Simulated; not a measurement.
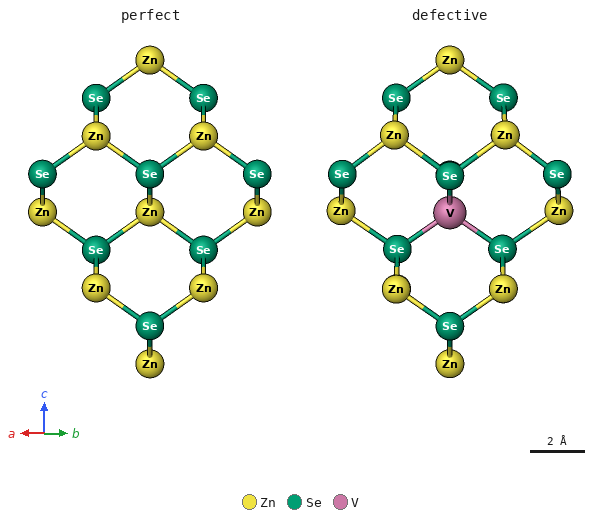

Left: perfect ZnSe. Right: the same region with one point defect, after relaxing the atoms in a supercell of 64 sites. Style: ball-and-stick. Shown: the atoms within 6.0 Å of one point, in a slice 5.0 Å thick across the line of sight, along [110].

These are results of DFT, PBEsol, PAW, plane waves, not measurements. (plane-wave cutoff 420 eV; k-point mesh 1 × 1 × 1; mesh shifted by (0.25, 0.25, 0.25); collinear spin) Fermi-Dirac smearing of 0.01 eV. A uniform background neutralises the charged cell. The axes drawn are those of the host's conventional cell.

Q: Which defect is it?

A: A zinc atom is replaced by vanadium.

The charge state of the cell is +2.

Q: What does the relaxation do around it?

A: In the host the Zn atom has 4 Se at 2.44 Å; the V atom ends with 4 Se at 2.36 to 2.37 Å. Of the host's atoms, a selenium atom moves furthest from its site, by 0.12 Å. The cell's net moment is 1.00 μB.

Limits of the set-up: the cell is charged, on a uniform background, and energies carry no finite-size correction.

Cost: the PBEsol relaxation behind this (64 atoms in its input) needed 11 s on one NVIDIA GB200 GPU, with 8 threads of Arm Neoverse V2. The machine was shared, so the time is rough. The program was a development build.
